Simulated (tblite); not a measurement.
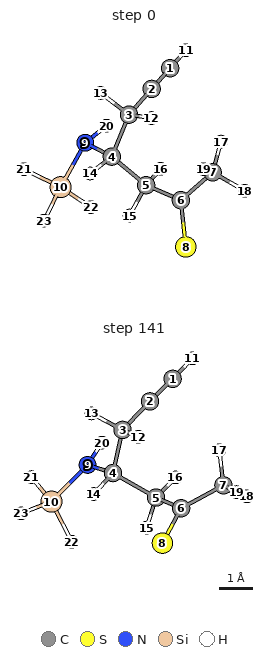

The structure of C7H13NSSi before (top) and after (bottom) a relaxation, at one scale.

A ball-and-stick model, seen at a tilt.

Computed with GFN2-xTB geometry optimisation, gas phase (tblite). 

Describe what moved and what it gained.

The atom that moves furthest after the best rigid fit is S8 (1.47 Å). By element the largest moves are S 1.47 Å, H 1.09 Å, C 0.39 Å, N 0.39 Å, Si 0.30 Å. Near-neighbour distances that change, for instance: C6–S8 1.458 → 1.628 Å, C4–C5 1.469 → 1.555 Å, C2–C3 1.502 → 1.447 Å, N9–Si10 1.773 → 1.720 Å. Among the angles between lasting bonds that change: C4–N9–Si10 112.8° → 124.4°, C5–C6–C7 126.7° → 117.4°, C4–C5–C6 119.1° → 111.5°. Among other motions, groups turn about C6–C7 by about 75°, C5–C6 by about 50°. After 141 geometry steps the energy has fallen by 1.901 eV.

Cost: the GFN2-xTB geometry optimisation behind this (23 atoms in its input) needed 2.9 s of wall time on one thread of Arm Neoverse N1, with a peak memory of 0.18 GiB. The host was shared with other jobs.
